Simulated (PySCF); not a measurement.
System: C$_{4}$H$_{4}$Cl$_{2}$O$_{2}$ (SMILES CO/C(=C\Cl)C(=O)Cl).

Input file:

```
{"job": {"kind": "uv", "xc": "CAM-B3LYP", "basis": "def2-SVPD", "nstates": 8, "ntriplets": 3}, "charge": 0, "multiplicity": 1}
C     -1.702885    -0.792440    -0.059530
O     -0.301852    -0.977593    -0.099986
C      0.543106     0.040246     0.155280
C      0.319839     1.329826     0.462893
Cl    -1.182694     2.134873     0.642169
C      1.928592    -0.487258     0.050427
O      2.224369    -1.609543    -0.189674
Cl     3.204794     0.701648     0.317262
H     -2.119241    -1.769986    -0.297217
H     -2.034191    -0.066512    -0.804551
H     -2.039637    -0.486671     0.932955
H      1.160999     1.982725     0.628664
```

Run with:

```sh
OMP_NUM_THREADS=1 python probes_run.py task.json out
```

Geometry: GFN2-xTB.

These are results of PySCF 2.14.0, CAM-B3LYP/def2-SVPD, SCF density, gas phase, not measurements.

### What will maps of the electron density and electron localisation function show?

C–O (1.19 Å): ρ is about 3.5 e/Å³ halfway; the ELF peaks at about 0.85 between the atoms; a short, multiple covalent bond.
C–C (1.34 Å): the density is about 2.2 e/Å³ at the midpoint; the ELF peaks at about 0.95 between the atoms (a short, multiple covalent bond).
C–Cl (1.71 Å): ρ is about 1.5 e/Å³ halfway; the ELF peaks at about 0.90 between the atoms (a covalent bond).
C–H (1.08 Å): ρ is about 2.1 e/Å³ halfway; the ELF climbs to about 1 towards the hydrogen, as it does in any bond to H: an ordinary covalent bond to hydrogen.

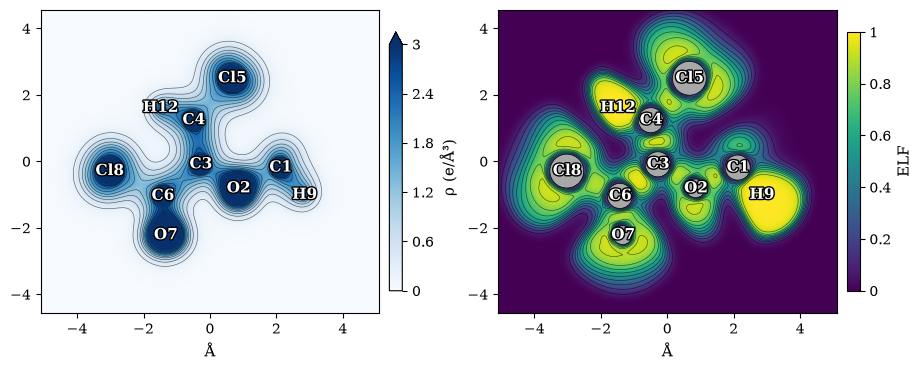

Computed electron density and electron localisation function on the plane of atoms Cl5, C4 and H12, in this order. Grey discs cover the atomic cores in the ELF map. 

Timing: the TDDFT CAM-B3LYP/def2-SVPD run behind this (12 atoms in its input) took 51 s on one thread of Arm Neoverse V1, with a peak memory of 0.96 GiB. The host was shared with other jobs.
